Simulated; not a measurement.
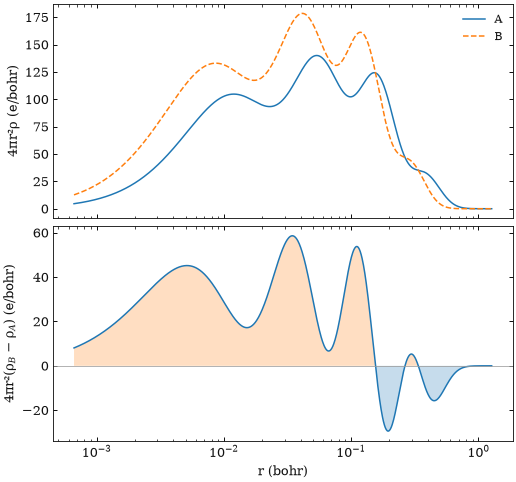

Two nuclei with the same 36 electrons, [Kr], were computed: Os⁴⁰⁺; U⁵⁶⁺. Level of theory: scalar-relativistic Kohn-Sham, LDA (Slater exchange, Perdew-Wang correlation), spin-polarised, spherical densities, finite nucleus. Computed with the in-house radial solver.

The plot shows both radial densities and the radial density of run B less that of run A; on the logarithmic r axis, areas aren't charges.

Q: Assign A and B and describe the change of the density.

Answer: A is Os⁴⁰⁺; B is U⁵⁶⁺. B holds 5.3 electrons more than A where the difference is positive (most at r = 0.035 bohr) and 5.3 electrons fewer where it is negative (most at r = 0.20 bohr), with no net change. The larger nuclear charge draws every shell in.

Cost: two timed runs behind this took 0.23 s of wall time each, on one thread (processor not recorded).
